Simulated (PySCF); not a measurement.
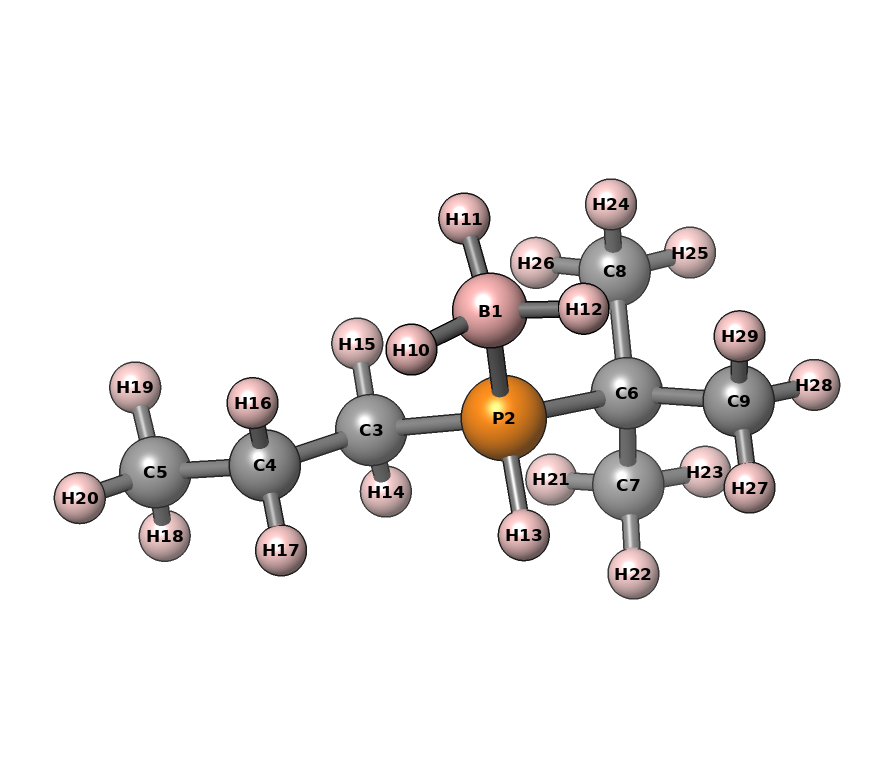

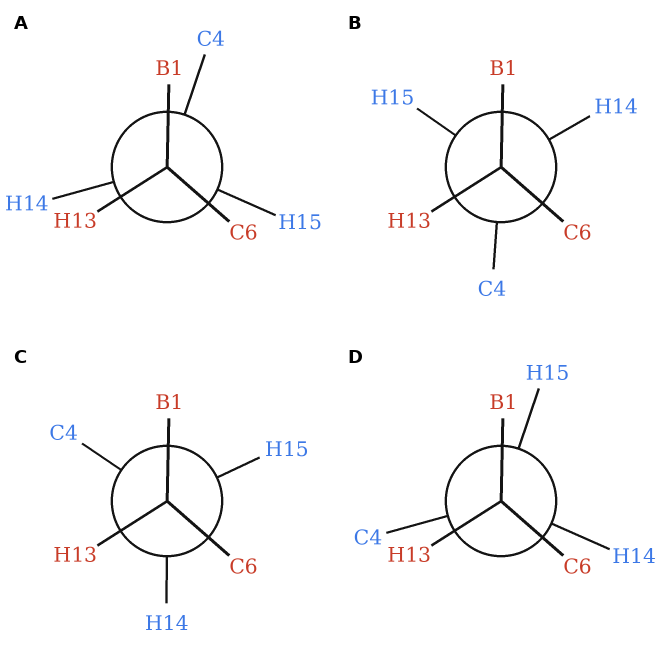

Depth is shown by fading: the farther an atom, the more it takes the colour of the background. Bonds that would overlap in a projection are set slightly apart. Computed geometry: PBE0-D3(BJ)/def2-SVP optimisation. No frequency run is at hand to confirm it as a minimum.

Which Newman projection shows the view along P2–C3, with P2 in front?

C. The torsion angle C6–P2–C3–C4 is 173°, antiperiplanar (anti).

The PBE0-D3(BJ)/def2-SVP geometry optimisation behind this (29 atoms in its input) took 4 min (wall time) on one thread of Intel Xeon Platinum 8488C, with a peak memory of 1 GiB. The host was shared, so the time is rough.
